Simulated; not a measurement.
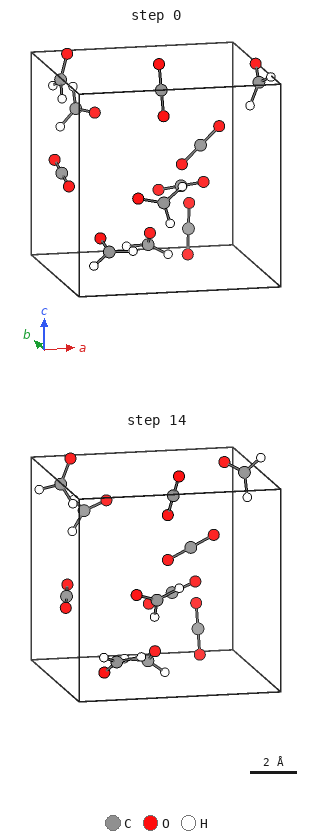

The structure of an amorphous cell of composition H12C11O16 before (top) and after (bottom) a relaxation, at one scale.

A ball-and-stick model of the cell of the calculation, seen slightly off an axis.

The cell holds 5 CO2 + 6 H2CO. The run prepares the start of a later molecular dynamics calculation, from a guessed geometry.

These are results of an electronic-structure code, DFT PBE-D3(BJ), scalar-relativistic, plane waves, PAW, not measurements. Settings: plane-wave cutoff 420 eV; k-point mesh 1 × 1 × 1; occupations fermi dirac; smearing width 0.05 eV; no spin polarisation; atoms relaxed in a fixed cell; force threshold 0.3 eV/Å; at most 15 steps.

Question: What changed between the two?

Answer: The relaxation stopped without meeting its thresholds, so the last structure isn't shown to be converged. It used up its limit of 15 steps. The largest move is that of an O atom, 1.42 Å roughly along [−3 1 1]. Largest moves by element: O 1.42 Å, H 1.24 Å, C 0.92 Å. The cell doesn't change. Some distances before and after: C–H 1.104 → 1.133 Å, C–O 1.179 → 1.172 Å, C–O 1.220 → 1.214 Å. Over 13 accepted moves (14 points after the start) the energy falls by 61.4 meV per atom. The largest force component goes from 2 to 0.54 eV/Å. The line search rejected the trial step at point 9 of the run, counted from 0. The forces were under the threshold at step 11 (counted from 0), but the run went on from there. The run took 2.8 min on 1 thread of Arm Neoverse N1, with other jobs on the host, peak memory 0.62 GiB.
